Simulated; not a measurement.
# Layer-resolved density of states of 1T-ZnBr₂ monolayer

The density of states of 1T-ZnBr₂ monolayer, projected onto the atoms of each layer (RPBE-D3(BJ), 18 × 18 k-points in the plane). Symbols along the top name the layers, the dashed line is the valence edge. The brightest or darkest 1 % of values share one colour.

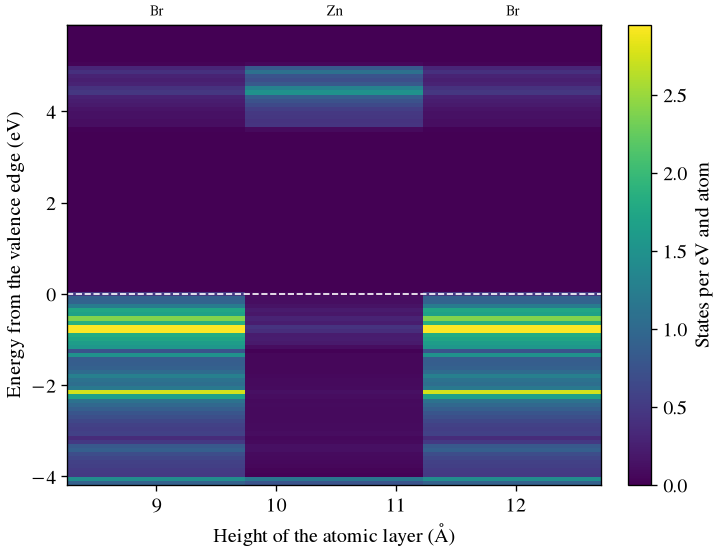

On this mesh of k-points the gap is 3.60 eV, and no layer has states in it. In the top 1 eV of the valence band the Br layers at 9.0 and 12.0 Å have the most states per atom (1.74 per eV), in the lowest 1 eV of the conduction band the Zn layer at 10.5 Å (0.69). Only some of the empty bands were computed, so the map stops below the last of them and may lack states near its top. The sheet is a model: the run doesn't tell whether it can be made.

Measured cost: 12 s on 4 threads of Arm Neoverse V2, shared host (SCF, bands and DOS, RPBE-D3(BJ), ZnBr2, 3 atoms, k-mesh 18×18×1, cutoff 420 eV).
